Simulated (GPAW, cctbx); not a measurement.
# Bonding in CuPb2S2Br2 as X-rays see it

Aim: compute the bonding part of the density of CuPb2S2Br2, find which reflections carry it, and see how it biases an ordinary refinement.

The cell comes from substitution in a known structure type and wasn't matched to any measured phase. All numbers below are calculated.

### 1. Relax the structure

The density hangs on the geometry, so cell and atoms are relaxed first, with the symmetry held. The cutoff is set higher than for the density because stress converges slowly with plane waves.

Settings: GPAW 26.7.0, PBE, 570 eV, 3×3×3 k-points, Fermi–Dirac width 0.05 eV, BFGS to 0.03 eV/Å.

```text
cell
1.0
     0.000000000   -4.867000000    0.000000000
     4.867000000    0.000000000    0.000000000
    -2.433500000    2.433500000    8.225000000
Pb Br Cu S
2 2 1 2
Direct
0.633700000 0.633700000 0.267400000
0.366300000 0.366300000 0.732600000
0.250000000 0.750000000 0.500000000
0.750000000 0.250000000 0.500000000
0.000000000 0.000000000 0.000000000
0.000000000 0.500000000 0.000000000
0.500000000 0.000000000 0.000000000
```

```console
$ OMP_NUM_THREADS=1 mpirun -n 4 gpaw python run.py > gpaw.log
```

```text
BFGS:    0      -25.672333        1.032780
BFGS:    1      -25.705310        0.935281
BFGS:    2      -25.897543        0.388855
BFGS:    3      -25.915828        0.295659
...
BFGS:   12      -25.945133        0.070760
BFGS:   13      -25.946436        0.051976
BFGS:   14      -25.946901        0.021734
cell  4.8522 4.8522 8.5819  106.42 106.42 90.00
volume 185.199 A^3, largest force 0.023 eV/A, largest stress 0.03 GPa
```

After 14 steps the volume has changed by -4.9 % and the energy by -0.275 eV; the largest stress left is 0.03 GPa. It took 4.8 min on 4 cores of Arm Neoverse V2 (shared host), peak memory 1.4 GiB.

Relaxed structure: I4/mmm (no. 139), a = 4.8522 Å, b = 4.8522 Å, c = 15.7324 Å, α = 90.00°, β = 90.00°, γ = 90.00°.

| atom | mult. | x | y | z |
| --- | --- | --- | --- | --- |
| Pb1 | 4 | 1/2 | 1/2 | 0.1217 |
| Br1 | 4 | 1/2 | 0 | 1/4 |
| Cu1 | 2 | 0 | 0 | 0 |
| S1 | 4 | 1/2 | 0 | 0 |

### 2. Density and charge transfer

X-rays see the whole electron density, so the PAW density is rebuilt with its core regions. Subtracting spherical free atoms from the same code cancels the cores and leaves the deformation density Δρ, the part due to bonding.

Settings: PBE, 450 eV, 4×4×4 k-points, Fermi–Dirac width 0.05 eV; primitive cell of 7 atoms.

```console
$ OMP_NUM_THREADS=1 mpirun -n 4 gpaw python run.py > gpaw.log
```

```text
|iter:   1|       0s |  -28.421844 | +0.09 |       |
|iter:   2|       2s |  -27.257972 | -1.20 | -1.11 |
|iter:   3|       5s |  -25.841095 | -1.16 | -1.19 |
...
|iter:   9|      21s |  -25.681917c| -5.99 | -3.31 |
|iter:  10|      24s |  -25.681907c| -7.03 | -3.98 |
|iter:  11|      26s |  -25.681917c| -7.72c| -4.51c|
```

```text
gpts.py:43: UserWarning: Initial realspace grid (24,24,42) inconsistent with symmetries.
gpts.py:43: UserWarning: Initial realspace grid (24,24,42) inconsistent with symmetries.
gpts.py:43: UserWarning: Initial realspace grid (24,24,42) inconsistent with symmetries.
gpts.py:43: UserWarning: Initial realspace grid (24,24,42) inconsistent with symmetries.
gpts.py:70: UserWarning: Using symmetrized grid: (42,42,42).
gpts.py:70: UserWarning: Using symmetrized grid: (42,42,42).
gpts.py:70: UserWarning: Using symmetrized grid: (42,42,42).
gpts.py:70: UserWarning: Using symmetrized grid: (42,42,42).
grid (84, 84, 84)  electrons 295.000  moved by bonding 1.397 e
deformation density beyond 0.5 A of the nuclei: max 0.063, min -0.433 e/A^3
atom        x       y       z   Voronoi charge  moment
Pb1    0.6217  0.6217  0.2434      0.389       0.00
Pb2    0.3783  0.3783  0.7566      0.389       0.00
Br3    0.2500  0.7500  0.5000     -0.209       0.00
Br4    0.7500  0.2500  0.5000     -0.209       0.00
Cu5    0.0000  0.0000  0.0000      0.278       0.00
S 6    0.0000  0.5000  0.0000     -0.319       0.00
S 7    0.5000  0.0000  0.0000     -0.319       0.00
mean inner potential of superposed free atoms 14.585 V
total magnetic moment 0.000 muB
```

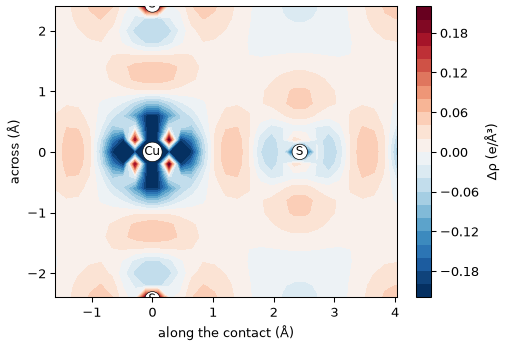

Deformation density in a plane through the shortest contact of the Cu atom at the origin; red gains electrons, blue loses them.

S gains most (-0.32 e) and Pb loses most (+0.39 e), which isn't the order of electronegativity: valence and coordination count too, and Voronoi cells cut space at the midplane whatever the atoms' sizes. Such charges fall far short of formal ones, since overlapping free atoms already put density on their neighbours. Along the shortest contact from the Cu atom at the map's origin, Cu–S at 2.43 Å, Δρ is +0.05 e/Å³ at the midpoint and highest, +0.06, 1.33 Å from Cu (points within 0.5 Å of a nucleus left out): a modest build-up. At the midpoints of other shortest contacts it is +0.01 (Pb–S, 3.09 Å) and +0.01 (Pb–Br, 3.16 Å) e/Å³. Point values carry grid noise of about 0.01 e/Å³. The run needed 11 iterations, 38 s.

### 3. From the density to structure factors

The Fourier components of Δρ, added to those of the free atoms, give the static X-ray structure factors; the Mott–Bethe relation turns them into the Fourier components V of the potential that fast electrons feel.

```text
static structure factors of the conventional cell: F in electrons, V (Mott-Bethe) in volts
   h  k  l      d  |F| table  |F| free   |F| DFT   change   |V| free  |V| DFT  change %
   0  0  2  7.8662     5.258     5.282     5.395    0.113     0.642    0.729     13.4
   1  0  1  4.6367   168.625   168.498   168.572    0.073     2.708    2.688     -0.7
   0  0  4  3.9331    70.563    70.398    68.776   -1.621     1.056    0.746    -29.4
   1  0  3  3.5615   248.474   248.159   247.718   -0.441     4.230    4.300      1.6
   1  1  0  3.4310   174.926   174.451   172.657   -1.794     1.100    1.361     23.8
   1  1  2  3.1449   131.559   131.344   130.888   -0.456     1.984    2.040      2.8
   1  0  5  2.6400   266.465   266.087   265.855   -0.231     4.013    4.033      0.5
   0  0  6  2.6221    54.225    54.491    54.852    0.362     0.348    0.317     -8.9
   1  1  4  2.5855   389.094   389.412   390.092    0.679     6.905    6.848     -0.8
   2  0  0  2.4261   476.463   476.208   476.419    0.211     8.288    8.273     -0.2
   2  0  2  2.3183     8.195     8.506     8.676    0.171     0.270    0.282      4.2
   2  1  1  2.1496   148.420   148.693   148.881    0.187     1.714    1.704     -0.6
   1  1  6  2.0833    74.963    74.602    74.486   -0.116     1.011    1.017      0.6
   2  0  4  2.0649    75.460    75.604    76.399    0.795     0.566    0.608      7.4
```

The largest X-ray change is -1.79 e on 110, 1.0 % of |F|. For electrons V goes as (Z − F)/g², so a change of F counts against Z − F, which is small at low angle and wherever the atoms' terms cancel: |V| of 004 moves by -29.4 % (1.06 to 0.75 V) against -2.3 % in |F|. The last three rows still change by up to 0.80 e; the table stops while the angles are still low. The tabulated Hartree–Fock atoms differ from the free DFT atoms by up to 0.47 e, so the choice of reference atom matters too.

### 4. Which functional?

The same geometry is run with other functionals, to see whether the bonding signal is larger than the spread between approximations. Free atoms are LDA for LDA and PBE otherwise. Any other changed setting is in the row's label.

| run | ΔF 110 (e) | ΔF 004 (e) | ΔF 114 (e) | q(S) (e) | moved (e) | time |
| --- | --- | --- | --- | --- | --- | --- |
| PBE | -1.794 | -1.621 | +0.679 | -0.319 | 1.397 | 38 s |
| LDA | -1.634 | -1.444 | +0.563 | -0.293 | 1.281 | 36 s |
| RPBE | -1.883 | -1.739 | +0.732 | -0.337 | 1.529 | 38 s |

At the base's settings ΔF(110) spans -1.883 to -1.634 e, a spread of 14 % of the PBE value; over the three listed reflections the spread is at most 25 %, so sign and size hold across the functionals. Times are from shared hosts.

### 5. Refining ordinary atoms against data with bonding

Routine crystallography fits spherical atoms. To see the bias, intensities are simulated from tabulated atoms plus the DFT change ΔF, so that bonding alone can misfit (6182 reflections of the full sphere, merged to the counts below, to 0.5 Å, 0.5 % proportional noise plus counting noise, assumed isotropic U as listed, Δρ smeared by the mean U) and refined with cctbx over different ranges.

```
                    range  data      R1  GooF  U Pb1 (true 0.0055)  U Br1 (true 0.0076)  U Cu1 (true 0.0082)  U S1 (true 0.0099)  largest shift (Å)  Δρ max, min (e/Å³)
                 all data   505  0.0030  0.99               0.0055               0.0076               0.0082              0.0099             0.0000         0.34, -0.44
 low resolution, d > 0.84   125  0.0027  1.24               0.0055               0.0076               0.0082              0.0099             0.0002         0.16, -0.16
     high order, d < 0.75   333  0.0032  0.90               0.0055               0.0076               0.0082              0.0098             0.0000         0.21, -0.43
occupancies free, d > 0.7   202  0.0027  1.12               0.0055               0.0076               0.0080              0.0096             0.0000         0.22, -0.18
```

With all data GooF is 0.99, so at this noise the bonding hardly shows; the top residual peak lies 0.56 Å from Pb and 2.78 Å from S. No U is off by more than 3 s.u. at low resolution. With Pb1 held at 1 and the scale free, the other occupancies refine to Br1 0.999(0.001), Cu1 0.996(0.002) and S1 0.995(0.003), within three s.u. of full.

### 6. Answer

Bonding moves 1.40 e in the primitive cell of CuPb2S2Br2 and changes the structure factors of the conventional cell in the table above by at most 1.79 e (110, 1.0 %), and among reflections above 2 % of the strongest by up to 2.3 % (004). The shortest bond, Cu–S, has Δρ = +0.05 e/Å³ at its midpoint. At the base's settings ΔF(110) spans -1.883 to -1.634 e, a spread of 14 % of the PBE value; over the three listed reflections the spread is at most 25 %, so sign and size hold across the functionals. With all data GooF is 0.99, so at this noise the bonding hardly shows. Limits: static density, frozen cores, no spin–orbit coupling; no Hubbard U on Cu.

[Outputs are excerpts: Python notices, other lines and further rows are left out; steps that failed or that the build refused (PBEsol, TPSS) are not shown.]

[Logs are printed without paths, hosts, clocks, repeated set-up lines and the standing remarks that a program may print on its own settings, such as how far it seeks lower states.]
